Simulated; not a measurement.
# Nudged elastic band of CH$_{8}$NSi (part 1 of 2)

The run: nudged elastic band of CH$_{8}$NSi, multiplicity 2. Method and program: UKS B3LYP/def2-mTZVP.

It belongs to a series of runs on one base structure; here: band between the two ends. Figures and captions count atoms from 1; the log counts them from 0 in places.

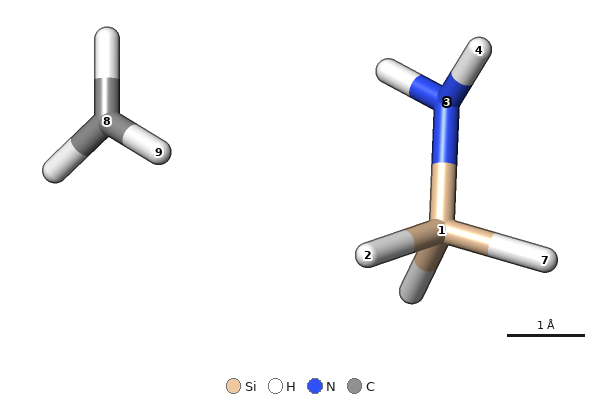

Fig. 1: The input geometry (stick view, seen at a tilt; atoms are numbered from 1 in the order of the input). Bond lengths as drawn: C–H 1.08 Å, H–N 1.01 Å, H–Si 1.48 to 1.49 Å and N–Si 1.73 Å.

**Key numbers**

```json
{"quantity": "outcome", "value": "converged"}
{"quantity": "highest image above the start", "value": "0.290 eV"}
{"quantity": "highest image above the end", "value": "1.144 eV"}
{"quantity": "hardware", "value": "2 threads of AMD EPYC (Zen 3), 192 GiB of memory available, shared host"}
{"quantity": "wall time", "value": "8 min (CPU time 15 min)"}
{"quantity": "peak memory", "value": "0.24 GiB"}
```

Whether the highest image is a saddle point, and of what order, was not checked.

**The input**
```yaml
crystal:
  periodic: [false, false, false]
  atoms:
    - { symbol: Si, position_ang: [-0.040614, -0.000729, -1.187399] }
    - { symbol: H, position_ang: [-0.673886, -0.00511, 0.16277] }
    - { symbol: "N", position_ang: [1.691356, -0.002427, -1.220349] }
    - { symbol: H, position_ang: [2.203336, -0.834243, -0.959384] }
    - { symbol: H, position_ang: [2.205085, 0.826389, -0.953248] }
    - { symbol: H, position_ang: [-0.507012, 1.220478, -1.886607] }
    - { symbol: H, position_ang: [-0.509638, -1.215567, -1.895883] }
    - { symbol: C, position_ang: [0.101484, 0.002718, 5.024617] }
    - { symbol: H, position_ang: [-0.473232, -0.908527, 4.965239] }
    - { symbol: H, position_ang: [1.176036, -0.041098, 5.105267] }
    - { symbol: H, position_ang: [-0.399916, 0.958017, 5.002879] }
magnetization:
  spin_polarized: true
  initial_magnetization: 1
basis:
  gaussian: { orbitals: def2-mTZVP }
hamiltonian:
  xc: b3lyp
neb:
  order_check: false
  images: 9
  f_tol: 0.03
  max_iterations: 60
  final_atoms:
    - { symbol: Si, position_ang: [0.10289433, 0.00027022, -0.9077745] }
    - { symbol: H, position_ang: [-0.19223272, -0.00025307, 2.93620084] }
    - { symbol: "N", position_ang: [1.76082244, 0.00027772, -1.43537232] }
    - { symbol: H, position_ang: [2.32884617, -0.83045145, -1.33055196] }
    - { symbol: H, position_ang: [2.32846634, 0.83138656, -1.33149466] }
    - { symbol: H, position_ang: [-0.53279239, 1.22270381, -1.48029081] }
    - { symbol: H, position_ang: [-0.53245109, -1.22293619, -1.4790187] }
    - { symbol: C, position_ang: [-0.13661925, -0.00026795, 4.02411727] }
    - { symbol: H, position_ang: [-0.67466227, -0.86262814, 4.41587988] }
    - { symbol: H, position_ang: [0.9062702, -0.05181133, 4.33488112] }
    - { symbol: H, position_ang: [-0.58554276, 0.91361082, 4.41132583] }
  initial_path:
    images:
      - { positions_ang: [[-0.040614, -0.000729, -1.187399], [-0.673886, -0.00511, 0.16277], [1.691356, -0.002427, -1.220349], [2.203336, -0.834243, -0.959384], [2.205085, 0.826389, -0.953248], [-0.507012, 1.220478, -1.886607], [-0.509638, -1.215567, -1.895883], [0.101484, 0.002718, 5.024617], [-0.473232, -0.908527, 4.965239], [1.176036, -0.041098, 5.105267], [-0.399916, 0.958017, 5.002879]] }
      - { positions_ang: [[-0.03201252, -0.00055055, -0.95010649], [-0.53937042, -0.00407988, 0.47202791], [1.69708506, -0.00196661, -1.09694319], [2.20635159, -0.85103608, -0.92410868], [2.20841804, 0.84466927, -0.91747208], [-0.54241408, 1.21472862, -1.60699319], [-0.54460694, -1.21066737, -1.61444837], [0.08031517, 0.00216229, 4.64350484], [-0.49271178, -0.90291717, 4.66984484], [1.14883397, -0.04281624, 4.78257644], [-0.41688908, 0.95237472, 4.70001998]] }
      - { positions_ang: [[-0.02341104, -0.00037209, -0.71281398], [-0.40485483, -0.00304976, 0.78128581], [1.70281412, -0.00150623, -0.97353738], [2.20936717, -0.86782916, -0.88883335], [2.21175108, 0.86294955, -0.88169617], [-0.57781616, 1.20897923, -1.32737938], [-0.57957588, -1.20576775, -1.33301375], [0.05914633, 0.00160658, 4.26239269], [-0.51219156, -0.89730733, 4.37445067], [1.12163194, -0.04453448, 4.45988589], [-0.43386216, 0.94673244, 4.39716095]] }
      - { positions_ang: [[-0.01480957, -0.00019364, -0.47552148], [-0.27033925, -0.00201964, 1.09054372], [1.70854318, -0.00104584, -0.85013157], [2.21238276, -0.88462224, -0.85355803], [2.21508412, 0.88122982, -0.84592025], [-0.61321824, 1.20322985, -1.04776556], [-0.61454482, -1.20086812, -1.05157912], [0.0379775, 0.00105087, 3.88128053], [-0.53167134, -0.8916975, 4.07905651], [1.0944299, -0.04625272, 4.13719533], [-0.45083524, 0.94109016, 4.09430193]] }
      - { positions_ang: [[-0.00620809, -1.518e-05, -0.23822897], [-0.13582366, -0.00098952, 1.39980162], [1.71427224, -0.00058545, -0.72672576], [2.21539835, -0.90141532, -0.8182827], [2.21841716, 0.8995101, -0.81014434], [-0.64862032, 1.19748046, -0.76815175], [-0.64951376, -1.1959685, -0.7701445], [0.01680867, 0.00049516, 3.50016838], [-0.55115113, -0.88608766, 3.78366234], [1.06722787, -0.04797096, 3.81450477], [-0.46780832, 0.93544788, 3.7914429]] }
      - { positions_ang: [[0.00239339, 0.00016327, -0.00093646], [-0.00130808, 4.06e-05, 1.70905953], [1.7200013, -0.00012506, -0.60331996], [2.21841393, -0.9182084, -0.78300738], [2.2217502, 0.91779037, -0.77436842], [-0.68402241, 1.19173108, -0.48853794], [-0.68448271, -1.19106887, -0.48870987], [-0.00436017, -6.056e-05, 3.11905622], [-0.57063091, -0.88047783, 3.48826818], [1.04002584, -0.04968921, 3.49181422], [-0.4847814, 0.92980561, 3.48858388]] }
      - { positions_ang: [[0.02249358, 0.00018466, -0.18230407], [-0.03949301, -1.814e-05, 1.95448779], [1.72816553, -4.451e-05, -0.76973043], [2.24050038, -0.90065701, -0.89251629], [2.24309343, 0.90050961, -0.88579367], [-0.6537764, 1.19792562, -0.68688851], [-0.65407638, -1.19744233, -0.68677164], [-0.03081198, -0.00010204, 3.30006843], [-0.59143718, -0.87690789, 3.67379052], [1.01327471, -0.05011363, 3.6604276], [-0.50493367, 0.92656665, 3.67313227]] }
      - { positions_ang: [[0.04259377, 0.00020605, -0.36367168], [-0.07767793, -7.687e-05, 2.19991606], [1.73632976, 3.605e-05, -0.9361409], [2.26258683, -0.88310562, -1.00202521], [2.26443666, 0.88322885, -0.99721892], [-0.6235304, 1.20412017, -0.88523909], [-0.62367006, -1.2038158, -0.8848334], [-0.0572638, -0.00014352, 3.48108064], [-0.61224345, -0.87333795, 3.85931286], [0.98652358, -0.05053806, 3.82904098], [-0.52508595, 0.92332769, 3.85768066]] }
      - { positions_ang: [[0.06269395, 0.00022744, -0.54503929], [-0.11586286, -0.0001356, 2.44534432], [1.74449399, 0.00011661, -1.10255137], [2.28467327, -0.86555423, -1.11153412], [2.28577989, 0.86594809, -1.10864416], [-0.5932844, 1.21031472, -1.08358966], [-0.59326373, -1.21018926, -1.08289517], [-0.08371562, -0.00018499, 3.66209285], [-0.63304973, -0.86976801, 4.0448352], [0.95977246, -0.05096248, 3.99765436], [-0.54523822, 0.92008873, 4.04222905]] }
      - { positions_ang: [[0.08279414, 0.00024883, -0.7264069], [-0.15404779, -0.00019434, 2.69077258], [1.75265821, 0.00019717, -1.26896185], [2.30675972, -0.84800284, -1.22104304], [2.30712311, 0.84866733, -1.22006941], [-0.56303839, 1.21650926, -1.28194024], [-0.56285741, -1.21656273, -1.28095693], [-0.11016743, -0.00022647, 3.84310506], [-0.653856, -0.86619807, 4.23035754], [0.93302133, -0.05138691, 4.16626774], [-0.56539049, 0.91684978, 4.22677744]] }
      - { positions_ang: [[0.10289433, 0.00027022, -0.9077745], [-0.19223272, -0.00025307, 2.93620084], [1.76082244, 0.00027772, -1.43537232], [2.32884617, -0.83045145, -1.33055196], [2.32846634, 0.83138656, -1.33149466], [-0.53279239, 1.22270381, -1.48029081], [-0.53245109, -1.22293619, -1.4790187], [-0.13661925, -0.00026795, 4.02411727], [-0.67466227, -0.86262814, 4.41587988], [0.9062702, -0.05181133, 4.33488112], [-0.58554276, 0.91361082, 4.41132583]] }
```

Run as:
```bash
dft run input.yaml --threads 2 --pin off --max-ram 3072MiB --backend cpu --events-out ev --progress --plain --runs-dir out
```

**What the program printed**
```
Engine: dft, x86_64-unknown-linux-gnu
Functional definition: B3LYP
  parameter a0 = 0.2
  parameter ax = 0.72
  parameter ac = 0.81
  exchange = (1 - a0 - ax)*slater_x + ax*b88_x + a0*exact_x
  correlation = (1 - ac)*vwn_rpa_c + ac*lyp_c
858 factors; integrals over basis functions are off by at most 6.3e-4 eV
mean field evaluation 1: about -10525.1416 eV, gradient 5.0e1 eV
mean field evaluation 2: about -10511.7138 eV, gradient 7.0e1 eV
mean field evaluation 4: about -10535.0669 eV, gradient 3.8e0 eV
mean field evaluation 8: about -10535.1649 eV, gradient 7.3e-2 eV
mean field evaluation 16: about -10535.1650 eV, gradient 3.8e-5 eV
mean field -10535.16496902 eV, -387.1601716202 hartree, gradient 3.8e-5 eV, S^2 0.753579; 0 other end points of the search recorded, 0 dependent functions left out
the calculation of the forces begins
reference -10535.16530883 eV, -387.1601841078 hartree; 18, 17 occupied and 66, 67 virtual orbitals, 858 factors
858 factors; integrals over basis functions are off by at most 1.1e-3 eV
mean field evaluation 32: about -10536.0186 eV, gradient 1.2e-5 eV
mean field -10536.01857141 eV, -387.1915409295 hartree, gradient 1.2e-5 eV, S^2 0.752016; 0 other end points of the search recorded, 0 dependent functions left out
[... from here on the field's lines of each further geometry are left out, up to the last ...]
NEB iter   1: max|band force component| = 3.316e0 eV/Å  barrier→ = 0.5389 eV  barrier← = 1.3925 eV  Δτ_max = 0.2000 Å  (301 SCF iters)
NEB iter   2: max|band force component| = 2.260e0 eV/Å  barrier→ = 0.6347 eV  barrier← = 1.4883 eV  Δτ_max = 0.2000 Å  (271 SCF iters)
NEB iter   3: max|band force component| = 5.681e0 eV/Å  barrier→ = 0.7157 eV  barrier← = 1.5693 eV  Δτ_max = 0.1083 Å  (273 SCF iters)
NEB iter   4: max|band force component| = 1.266e0 eV/Å  barrier→ = 0.3125 eV  barrier← = 1.1661 eV  Δτ_max = 0.0521 Å  (259 SCF iters)
NEB iter   5: max|band force component| = 7.445e-1 eV/Å  barrier→ = 0.2153 eV  barrier← = 1.0689 eV  Δτ_max = 0.0512 Å  (266 SCF iters)
NEB iter   6: max|band force component| = 2.377e0 eV/Å  barrier→ = 0.2410 eV  barrier← = 1.0946 eV  CI = image 6  Δτ_max = 0.0505 Å  (264 SCF iters)
NEB iter   7: max|band force component| = 1.870e0 eV/Å  barrier→ = 0.2435 eV  barrier← = 1.0971 eV  CI = image 6  Δτ_max = 0.0255 Å  (259 SCF iters)
NEB iter   8: max|band force component| = 1.642e0 eV/Å  barrier→ = 0.2432 eV  barrier← = 1.0968 eV  CI = image 6  Δτ_max = 0.0506 Å  (246 SCF iters)
NEB iter   9: max|band force component| = 1.392e0 eV/Å  barrier→ = 0.2428 eV  barrier← = 1.0964 eV  CI = image 6  Δτ_max = 0.1006 Å  (252 SCF iters)
NEB iter  10: max|band force component| = 1.442e0 eV/Å  barrier→ = 0.2838 eV  barrier← = 1.1374 eV  CI = image 6  Δτ_max = 0.0509 Å  (269 SCF iters)
NEB iter  11: max|band force component| = 1.036e0 eV/Å  barrier→ = 0.3019 eV  barrier← = 1.1556 eV  CI = image 6  Δτ_max = 0.0251 Å  (255 SCF iters)
NEB iter  12: max|band force component| = 2.740e-1 eV/Å  barrier→ = 0.2955 eV  barrier← = 1.1491 eV  CI = image 6  Δτ_max = 0.0493 Å  (256 SCF iters)
NEB iter  13: max|band force component| = 1.183e-1 eV/Å  barrier→ = 0.2910 eV  barrier← = 1.1446 eV  CI = image 6  Δτ_max = 0.0496 Å  (252 SCF iters)
NEB iter  14: max|band force component| = 5.079e-1 eV/Å  barrier→ = 0.2908 eV  barrier← = 1.1444 eV  CI = image 6  Δτ_max = 0.0250 Å  (225 SCF iters)
NEB iter  15: max|band force component| = 4.282e-1 eV/Å  barrier→ = 0.2906 eV  barrier← = 1.1442 eV  CI = image 6  Δτ_max = 0.0250 Å  (239 SCF iters)
NEB iter  16: max|band force component| = 1.425e-1 eV/Å  barrier→ = 0.2904 eV  barrier← = 1.1440 eV  CI = image 6  Δτ_max = 0.0506 Å  (239 SCF iters)
NEB iter  17: max|band force component| = 5.321e-1 eV/Å  barrier→ = 0.2903 eV  barrier← = 1.1439 eV  CI = image 6  Δτ_max = 0.0251 Å  (244 SCF iters)
NEB iter  18: max|band force component| = 4.762e-1 eV/Å  barrier→ = 0.2903 eV  barrier← = 1.1439 eV  CI = image 6  Δτ_max = 0.0125 Å  (238 SCF iters)
NEB iter  19: max|band force component| = 3.928e-1 eV/Å  barrier→ = 0.2903 eV  barrier← = 1.1439 eV  CI = image 6  Δτ_max = 0.0125 Å  (241 SCF iters)
NEB iter  20: max|band force component| = 7.717e-2 eV/Å  barrier→ = 0.2903 eV  barrier← = 1.1439 eV  CI = image 6  Δτ_max = 0.0251 Å  (216 SCF iters)
NEB iter  21: max|band force component| = 1.649e-1 eV/Å  barrier→ = 0.2903 eV  barrier← = 1.1439 eV  CI = image 6  Δτ_max = 0.0125 Å  (226 SCF iters)
NEB iter  22: max|band force component| = 1.806e-1 eV/Å  barrier→ = 0.2903 eV  barrier← = 1.1439 eV  CI = image 6  Δτ_max = 0.0063 Å  (220 SCF iters)
NEB iter  23: max|band force component| = 9.208e-2 eV/Å  barrier→ = 0.2903 eV  barrier← = 1.1439 eV  CI = image 6  Δτ_max = 0.0125 Å  (200 SCF iters)
NEB iter  24: max|band force component| = 4.606e-1 eV/Å  barrier→ = 0.2903 eV  barrier← = 1.1439 eV  CI = image 6  Δτ_max = 0.0063 Å  (221 SCF iters)
NEB iter  25: max|band force component| = 1.091e-1 eV/Å  barrier→ = 0.2903 eV  barrier← = 1.1439 eV  CI = image 6  Δτ_max = 0.0125 Å  (199 SCF iters)
the calculation of the forces begins
reference -10536.01523738 eV, -387.1914184062 hartree; 18, 17 occupied and 66, 67 virtual orbitals, 858 factors
858 factors; integrals over basis functions are off by at most 6.6e-4 eV
mean field evaluation 1728: about -10534.8739 eV, gradient 2.6e-1 eV
mean field -10534.87470469 eV, -387.1495046027 hartree, gradient 1.6e-5 eV, S^2 0.756620; 1 other end points of the search recorded, 0 dependent functions left out
the calculation of the forces begins
reference -10534.87499396 eV, -387.1495152332 hartree; 18, 17 occupied and 66, 67 virtual orbitals, 858 factors
NEB iter  26: max|band force component| = 2.226e-2 eV/Å  barrier→ = 0.2903 eV  barrier← = 1.1439 eV  CI = image 6  Δτ_max = 0.0000 Å  (449 SCF iters)
```
